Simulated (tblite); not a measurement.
C3H9ClOSi: frequency calculation

The run: frequency calculation of C3H9ClOSi (chloro-methoxy-dimethylsilane), SMILES CO[Si](C)(C)Cl. Method and program: GFN2-xTB harmonic vibrations, gas phase (tblite 0.8.0).

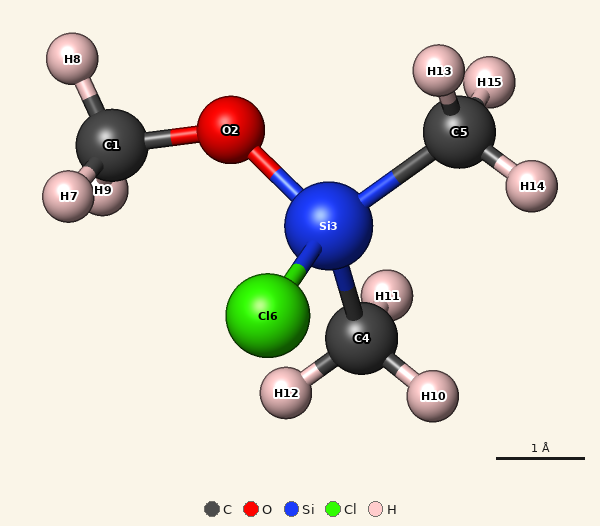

The input geometry (ball-and-stick view, seen at a tilt; atoms are numbered from 1 in the order of the input).

Input file:
```
{"job": {"kind": "ir", "xc": "GFN2-xTB", "basis": "xTB"}, "charge": 0, "multiplicity": 1}
C      2.302102     0.141049     0.415303
O      1.080191    -0.537452     0.307897
Si    -0.437504     0.047169     0.293450
C     -0.808887     1.147103    -1.216856
C     -1.498746    -1.517028     0.358169
Cl    -0.711428     1.199118     1.956879
H      2.284336     0.842060     1.252474
H      3.080582    -0.603523     0.581701
H      2.515800     0.690719    -0.503910
H     -1.851884     1.447210    -1.246619
H     -0.593243     0.620523    -2.142262
H     -0.210926     2.055451    -1.206617
H     -1.284343    -2.110655     1.241047
H     -2.553464    -1.264168     0.375856
H     -1.321413    -2.141597    -0.510338
```

The first line tells a small driver script what to run in tblite; the rest is the geometry in Å.

Machine: 1 CPU thread, shared host.

Command:
```bash
OMP_NUM_THREADS=1 python <driver script> task.json out
```

The program's output:
```
mode    cm-1     km/mol
  1      58.2      3.12
  2      72.7      0.43
  3     101.7      0.10
  4     108.1      0.25
  5     120.4      4.59
  6     148.1      1.81
  7     165.4      2.50
  8     194.4      4.73
  9     240.7     32.51
 10     316.8     25.24
 11     440.9     47.29
 12     668.1     65.55
 13     753.6     26.98
 14     762.6      9.20
 15     804.0      1.33
 16     837.4    133.61
 17     847.8    235.36
 18     875.4    188.84
 19    1126.4    151.91
 20    1129.4      9.50
 21    1147.1     81.78
 22    1377.8     32.00
 23    1379.9     17.71
 24    1410.9      3.51
 25    1475.1      1.32
 26    1477.2      2.93
 27    1477.9      0.44
 28    1480.3      0.61
 29    1480.5      4.89
 30    1484.2      0.63
 31    2957.0     31.45
 32    2966.6     29.85
 33    2996.7     23.46
 34    3027.6     23.23
 35    3040.7     16.62
 36    3049.5     15.63
 37    3052.4     10.67
 38    3058.3     34.99
 39    3060.9      9.04
ZPE 306.081  H(298)-E 335.576  G(298)-E 213.531 kJ/mol  S 409.34 J/(mol K)
```

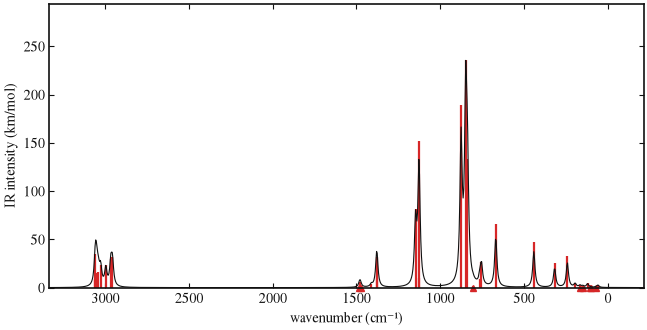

Harmonic infrared spectrum, unscaled: sticks (degenerate modes added up, dark ones marked on the axis) with a Lorentzian envelope of 16 cm⁻¹ full width, scaled to the tallest stick. 39 modes from 58 to 3061 cm⁻¹, none imaginary. The strongest line is at 848 cm⁻¹ (235 km/mol).

Results in brief:

| quantity | value |
| --- | --- |
| outcome | converged |
| total energy | −583.2167 eV |
| zero-point energy | 73.1550 kcal/mol |
| peak memory | 0.19 GiB |

Timing: the GFN2-xTB harmonic vibrations run behind this (15 atoms in its input) took 0.48 s on one thread of Arm Neoverse V2. The machine was shared with other jobs, which can slow a run.
